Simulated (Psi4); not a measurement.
**Property calculation of CH6FNSi**

System: CH6FNSi, SMILES CN[SiH2]F.
Method: B3LYP/3-21G, RKS (Psi4 1.11).

The geometry comes from this level: PBE0-D4/def2-TZVP.

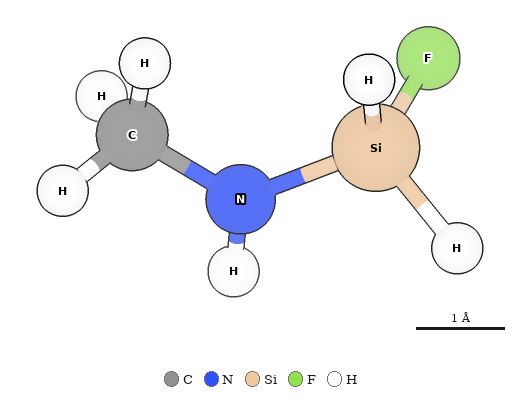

**Figure 1.** The structure as given in the input (ball-and-stick view, seen at a tilt).

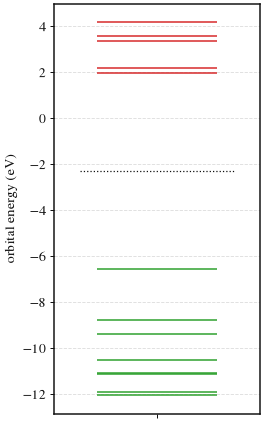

**Figure 2.** Orbital energies near the frontier; the dotted line parts filled from empty levels, and levels within 0.02 eV of each other stand side by side. Highest filled −6.58 eV, lowest empty 1.97 eV, 8.55 eV apart.

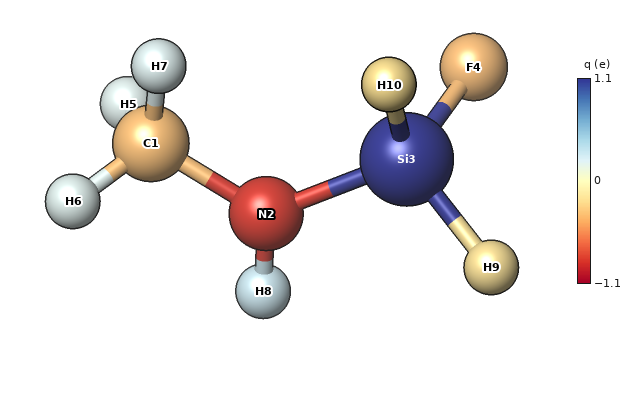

**Figure 3.** Mulliken charges, as the colour of each atom (ball-and-stick view, seen at a tilt; atoms are numbered from 1 in the order of the input; Mulliken charges depend strongly on the basis). By element: C −0.37, N −0.86, Si +1.09, F −0.38 and H −0.19 to +0.31 e.

These pictures come from the run below.

Input (calc.py):
```python
import psi4

psi4.set_memory('1600 MB')
psi4.set_num_threads(1)
psi4.core.set_output_file('output.dat', False)

molecule = psi4.geometry("""
0 1
C     -1.60588926     1.61987323    -1.34000479
N     -0.96224854    -0.14815453     0.64817606
Si     1.93848106    -1.39915322     1.15443369
F      2.73046528    -3.59860546    -0.78121278
H     -2.47648609     0.70600168    -2.98142091
H     -2.89506042     3.08082050    -0.65044373
H      0.10544672     2.57116137    -1.99422798
H     -2.47043896    -0.97963402     1.45981343
H      1.94358332    -2.56284657     3.69781608
H      3.84880520     0.61359407     0.79292908
units au
symmetry c1
""")

psi4.set_options({
    'basis': '3-21G',
    'reference': 'rks',
    'puream': True,
    'scf_type': 'pk',
    'dft_radial_points': 99,
    'dft_spherical_points': 590,
})

E, wfn = psi4.energy('b3lyp', return_wfn=True)
psi4.oeprop(wfn, 'DIPOLE', 'QUADRUPOLE', 'MULLIKEN_CHARGES', 'LOWDIN_CHARGES', title='B3LYP')
print(f'b3lyp energy: {E:.10f} Eh')
for k, v in sorted(psi4.core.scalar_variables().items()):
    print(f'{k:45s} {v:18.10f}')
```

Launched with:
```bash
python calc.py
```

Output:
```
=> Loading Basis Set <=

    Name: 3-21G
    Role: ORBITAL
    Keyword: BASIS

         ---------------------------------------------------------
                                   SCF
                              RKS Reference
                        1 Threads,   1525 MiB Core
         ---------------------------------------------------------

  ==> Geometry <==

    Molecular point group: c1
    Full point group: C1

    Geometry (in Bohr), charge = 0, multiplicity = 1:

       Center              X                  Y                   Z               Mass
    ------------   -----------------  -----------------  -----------------  -----------------
         C           -2.509431566257     2.716887924515    -1.476405520087    12.000000000000
         N           -1.865790846257     0.948860164515     0.511775329913    14.003074004430
         SI           1.034938753743    -0.302138525485     1.018032959913    27.976926534650
         F            1.826922973743    -2.501590765485    -0.917613510087    18.998403162730
         H           -3.380028396257     1.803016374515    -3.117821640087     1.007825032230
         H           -3.798602726257     4.177835194515    -0.786844460087     1.007825032230
         H           -0.798095586257     3.668176064515    -2.130628710087     1.007825032230
         H           -3.373981266257     0.117380674515     1.323412699913     1.007825032230
         H            1.040041013743    -1.465831875485     3.561415349913     1.007825032230
         H            2.945262893743     1.710608764515     0.656528349913     1.007825032230

  Running in c1 symmetry.

  Rotational constants: A =      0.43666  B =      0.11315  C =      0.10110 [cm^-1]
  Rotational constants: A =  13090.63423  B =   3392.03581  C =   3030.96729 [MHz]
  Nuclear repulsion =  179.022373876713800

  Charge       = 0
  Multiplicity = 1
  Electrons    = 42
  Nalpha       = 21
  Nbeta        = 21

  ==> Algorithm <==

  SCF Algorithm Type is PK.
  DIIS enabled.
  MOM disabled.
  Fractional occupation disabled.
  Guess Type is SAD.
  Energy threshold   = 1.00e-06
  Density threshold  = 1.00e-06
  Integral threshold = 1.00e-12

  ==> Primary Basis <==

  Basis Set: 3-21G
    Blend: 3-21G
    Number of shells: 34
    Number of basis functions: 52
    Number of Cartesian functions: 52
    Spherical Harmonics?: true
    Max angular momentum: 1

  ==> DFT Potential <==

   => LibXC <=

    Version 7.1.2

   => Composite Functional: B3LYP <=

    B3LYP Hyb-GGA Exchange-Correlation Functional

    Deriv               =              1
    GGA                 =           TRUE
    Meta                =          FALSE

    Exchange Hybrid     =           TRUE
    MP2 Hybrid          =          FALSE

   => Exchange Functionals <=

    0.0800   Slater exchange
    0.7200         Becke 88

   => Exact (HF) Exchange <=

    0.2000               HF

   => Correlation Functionals <=

    0.1900   Vosko, Wilk & Nusair (VWN5_RPA)
    0.8100   Lee, Yang & Parr

   => LibXC Density Thresholds  <==

    XC_HYB_GGA_XC_B3LYP:  1.00E-15

   => Molecular Quadrature <=

    Radial Scheme          =       TREUTLER
    Pruning Scheme         =           NONE
    Nuclear Scheme         =       TREUTLER

    Blocking Scheme        =         OCTREE
    BS radius alpha        =              1
    Pruning alpha          =              1
    Radial Points          =             99
    Spherical Points       =            590
    Total Points           =         552551
    Total Blocks           =           3917
    Max Points             =            256
    Max Functions          =             50
    Weights Tolerance      =       1.00E-15

  ==> Integral Setup <==

  Using in-core PK algorithm.
   Calculation information:
      Number of atoms:                  10
      Number of AO shells:              34
      Number of primitives:             60
      Number of atomic orbitals:        52
      Number of basis functions:        52

      Integral cutoff                 1.00e-12
      Number of threads:                 1

  Performing in-core PK
  Using 1900262 doubles for integral storage.
  We computed 150226 shell quartets total.
  Whereas there are 177310 unique shell quartets.

  ==> DiskJK: Disk-Based J/K Matrices <==

    J tasked:                  Yes
    K tasked:                  Yes
    wK tasked:                  No
    Memory [MiB]:              514
    Schwarz Cutoff:          1E-12

  Cached 100.0% of DFT collocation blocks in 0.615 [GiB].

  Minimum eigenvalue in the overlap matrix is 2.5470416508E-02.
  Reciprocal condition number of the overlap matrix is 5.9445112296E-03.
    Using symmetric orthogonalization.

  ==> Pre-Iterations <==

  SCF Guess: Superposition of Atomic Densities via on-the-fly atomic UHF (no occupation information).

   -------------------------
    Irrep   Nso     Nmo
   -------------------------
     A         52      52
   -------------------------
    Total      52      52
   -------------------------

  ==> Iterations <==

                        Total Energy        Delta E     RMS |[F,P]|

   @RKS iter SAD:  -482.70384975129900   -4.82704e+02   0.00000e+00
   @RKS iter   1:  -483.07113931973373   -3.67290e-01   1.36653e-02 ADIIS/DIIS
   @RKS iter   2:  -482.84666781025805    2.24472e-01   1.87281e-02 ADIIS/DIIS
   @RKS iter   3:  -483.27437176922297   -4.27704e-01   1.92708e-03 ADIIS/DIIS
   @RKS iter   4:  -483.27796582748317   -3.59406e-03   1.01492e-03 ADIIS/DIIS
   @RKS iter   5:  -483.27890995111341   -9.44124e-04   1.98690e-04 ADIIS/DIIS
   @RKS iter   6:  -483.27894390277947   -3.39517e-05   6.31343e-05 DIIS
   @RKS iter   7:  -483.27894876306141   -4.86028e-06   7.20811e-06 DIIS
   @RKS iter   8:  -483.27894885041144   -8.73500e-08   1.06762e-06 DIIS
   @RKS iter   9:  -483.27894885263350   -2.22207e-09   2.06952e-07 DIIS
  Energy and wave function converged.

  ==> Post-Iterations <==

   Electrons on quadrature grid:
      Ntotal   =   41.9999977503 ; deviation = -2.250e-06

    Orbital Energies [Eh]
    ---------------------

    Doubly Occupied:

       1A    -65.701274     2A    -24.519110     3A    -14.240860
       4A    -10.152493     5A     -5.290861     6A     -3.648837
       7A     -3.647415     8A     -3.646534     9A     -1.149304
      10A     -0.886227    11A     -0.679034    12A     -0.555820
      13A     -0.488832    14A     -0.443800    15A     -0.437950
      16A     -0.410024    17A     -0.407073    18A     -0.387027
      19A     -0.345906    20A     -0.322641    21A     -0.241658

    Virtual:

      22A      0.072223    23A      0.080419    24A      0.122807
      25A      0.130882    26A      0.153332    27A      0.172147
      28A      0.194550    29A      0.204492    30A      0.244475
      31A      0.301027    32A      0.338176    33A      0.409616
      34A      0.456241    35A      0.710016    36A      0.749395
      37A      0.790553    38A      0.986154    39A      1.012664
      40A      1.026337    41A      1.074364    42A      1.093791
      43A      1.095360    44A      1.196674    45A      1.361062
      46A      1.424985    47A      1.690026    48A      1.923296
      49A      1.969811    50A      2.030016    51A      2.435951
      52A      3.372815

    Final Occupation by Irrep:
              A
    DOCC [    21 ]
    NA   [    21 ]
    NB   [    21 ]

  @RKS Final Energy:  -483.27894885263350

   => Energetics <=

    Nuclear Repulsion Energy =            179.0223738767138002
    One-Electron Energy =               -1022.8407750559769056
    Two-Electron Energy =                 397.6664081184422344
    DFT Exchange-Correlation Energy =     -37.1269557918126196
    Empirical Dispersion Energy =           0.0000000000000000
    VV10 Nonlocal Energy =                  0.0000000000000000
    Total Energy =                       -483.2789488526335049

Computation Completed

Properties will be evaluated at   0.000000,   0.000000,   0.000000 [a0]

Properties computed using the SCF density matrix

 Multipole Moments:

 ------------------------------------------------------------------------------------
     Multipole            Electronic (a.u.)      Nuclear  (a.u.)        Total (a.u.)
 ------------------------------------------------------------------------------------

 L = 1.  Multiply by 2.5417464519 to convert [e a0] to [Debye]
 Dipole X            :          3.8507115           -4.5510801           -0.7003686
 Dipole Y            :         -5.7205162            6.2102776            0.4897615
 Dipole Z            :         -0.0908971            0.2239956            0.1330986
 Magnitude           :                                                    0.8649264

 ------------------------------------------------------------------------------------

	total time  =          8 seconds =       0.13 minutes

Properties will be evaluated at   0.000000,   0.000000,   0.000000 [a0]

Properties computed using the B3LYP density matrix

 Multipole Moments:

 ------------------------------------------------------------------------------------
     Multipole            Electronic (a.u.)      Nuclear  (a.u.)        Total (a.u.)
 ------------------------------------------------------------------------------------

 L = 1.  Multiply by 2.5417464519 to convert [e a0] to [Debye]
 Dipole X            :          3.8507115           -4.5510801           -0.7003686
 Dipole Y            :         -5.7205162            6.2102776            0.4897615
 Dipole Z            :         -0.0908971            0.2239956            0.1330986
 Magnitude           :                                                    0.8649264

 L = 2.  Multiply by 1.3450342976 to convert [e a0^2] to [Debye ang]
 Quadrupole XX       :       -177.1281524          154.8168518          -22.3113006
 Quadrupole XY       :        121.2857509         -120.5834499            0.7023010
 Quadrupole XZ       :        -31.1436801           31.6084910            0.4648109
 Quadrupole YY       :       -172.6415823          147.4401784          -25.2014040
 Quadrupole YZ       :         23.1450054          -24.9812648           -1.8362595
 Quadrupole ZZ       :        -90.8820528           66.7452886          -24.1367642
 Traceless XX        :        -30.2442232           31.8160789            1.5718557
 Traceless YY        :        -25.7576531           24.4394054           -1.3182477
 Traceless ZZ        :         56.0018763          -56.2554843           -0.2536080

 ------------------------------------------------------------------------------------
  Mulliken Charges: (a.u.)
   Center  Symbol    Alpha    Beta     Spin     Total
       1     C     3.18387  3.18387  0.00000 -0.36774
       2     N     3.93212  3.93212  0.00000 -0.86423
       3    SI     6.45354  6.45354  0.00000  1.09291
       4     F     4.68956  4.68956  0.00000 -0.37912
       5     H     0.40377  0.40377  0.00000  0.19246
       6     H     0.40198  0.40198  0.00000  0.19605
       7     H     0.39931  0.39931  0.00000  0.20137
       8     H     0.34324  0.34324  0.00000  0.31353
       9     H     0.59515  0.59515  0.00000 -0.19029
      10     H     0.59747  0.59747  0.00000 -0.19494

   Total alpha = 21.00000, Total beta = 21.00000, Total charge =  0.00000

  Lowdin Charges: (a.u.)
   Center  Symbol    Alpha    Beta     Spin     Total
       1     C     3.06990  3.06990  0.00000 -0.13981
       2     N     3.74592  3.74592  0.00000 -0.49183
       3    SI     6.62118  6.62118  0.00000  0.75765
       4     F     4.65267  4.65267  0.00000 -0.30534
       5     H     0.46205  0.46205  0.00000  0.07589
       6     H     0.45904  0.45904  0.00000  0.08193
       7     H     0.45256  0.45256  0.00000  0.09489
       8     H     0.40027  0.40027  0.00000  0.19945
       9     H     0.56695  0.56695  0.00000 -0.13390
      10     H     0.56947  0.56947  0.00000 -0.13893

  Total alpha = 21.00000, Total beta = 21.00000, Total charge =  0.00000
```

Standard output:
```
b3lyp energy: -483.2789488526 Eh
CURRENT ENERGY                                   -483.2789488526
CURRENT REFERENCE ENERGY                         -483.2789488526
DD SOLVATION ENERGY                                 0.0000000000
DFT FUNCTIONAL TOTAL ENERGY                      -483.2789488526
DFT TOTAL ENERGY                                 -483.2789488526
DFT VV10 ENERGY                                     0.0000000000
DFT XC ENERGY                                     -37.1269557918
GRID ELECTRONS ALPHA                               20.9999988752
GRID ELECTRONS BETA                                20.9999988752
GRID ELECTRONS TOTAL                               41.9999977503
NUCLEAR REPULSION ENERGY                          179.0223738767
ONE-ELECTRON ENERGY                             -1022.8407750560
PCM POLARIZATION ENERGY                             0.0000000000
PE ENERGY                                           0.0000000000
SCF ITERATION ENERGY                             -483.2789488526
SCF ITERATIONS                                      9.0000000000
SCF TOTAL ENERGY                                 -483.2789488526
TWO-ELECTRON ENERGY                               397.6664081184
XC GRID RADIAL POINTS                              99.0000000000
XC GRID SPHERICAL POINTS                          590.0000000000
XC GRID TOTAL POINTS                           552551.0000000000
```

Key numbers:

```csv
quantity,value
outcome,converged
total energy,−483.278949 hartree
basis functions,52
HOMO,−6.58 eV
LUMO,1.97 eV
dipole moment,2.20 D
hardware,"1 thread of AMD EPYC (Zen 3), 24 GiB of memory available, shared host"
wall time,10 s
peak memory,0.89 GiB
```
